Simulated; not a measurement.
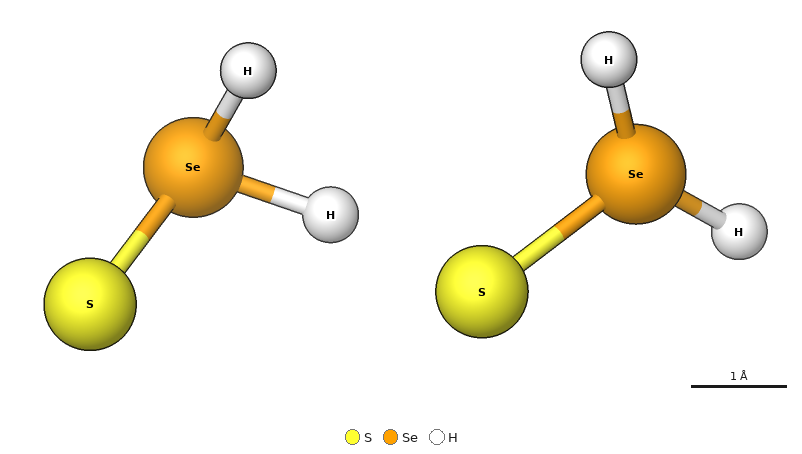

Two geometries of H$_{2}$SeS, drawn at one scale. One is the start of a relaxation, the other its converged end. The picture is a ball-and-stick view, seen at a tilt.

Theory: RKS PBE-D4/def2-SVP. Set-up: force threshold 0.03 eV/Å; at most 250 steps.

Which one is relaxed?

Answer. The left one is the relaxed one. The Se atom moves most after the best rigid fit: 0.53 Å. By element the largest moves are Se 0.53 Å, H 0.45 Å, S 0.16 Å. Near-neighbour distances that change, for instance: S–Se 2.190 → 2.103 Å, H–Se 1.474 → 1.537 Å, H–Se 1.510 → 1.536 Å. Bond angles that change, for instance: H–Se–H 140.7° → 85.8°, S–Se–H 120.9° → 108.4°, S–Se–H 97.0° → 108.4°. After 6 geometry steps the energy has fallen by 2.190 eV. The largest force component goes from 2.4 to 0.0068 eV/Å.

The run behind this (4 atoms in its input) needed 3.8 s of wall time on 2 threads of Intel Xeon 6975P-C. The host was shared, so the time is rough. The program was a development build.
